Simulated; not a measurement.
# States layer by layer in Cl/Cu(110)

The density of states of Cl/Cu(110), projected onto the atoms of each layer (PBE, 6 × 6 k-points in the plane). Symbols along the top name the layers, the dashed line is the Fermi level. The brightest or darkest 1 % of values share one colour.

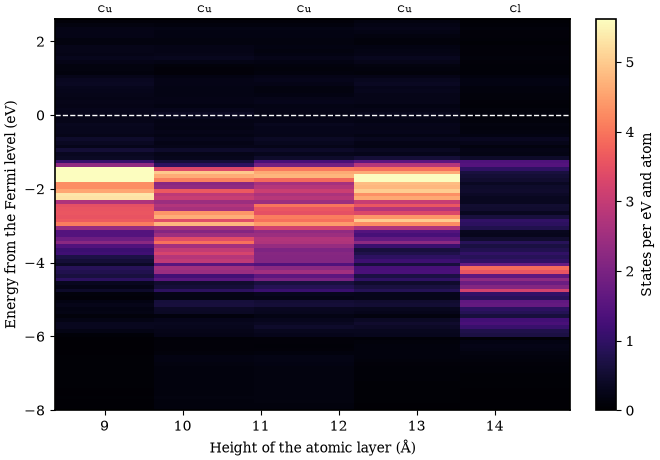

The filled Cl states in this window gather around −4.4 eV: 49 % of them lie within 0.75 eV of it. Within 1 eV of the Fermi level the Cu layer at 9.0 Å has the most states, 0.31 per eV and atom, and the Cl layer at 14.3 Å the fewest, 0.16. There is one Cl atom to 18.4 Å² of surface. Cl sits on the upper face alone, in hollows; whether it would rather sit elsewhere isn't told here. The lower face is bare. Only some of the empty bands were computed, so the map stops below the last of them and may lack states near its top.

Measured cost: 12 min on 4 threads of Arm Neoverse V1, shared host (relaxation of atoms and DOS, PBE, Cu8Cl, 18 atoms, k-mesh 6×6×1, cutoff 420 eV).
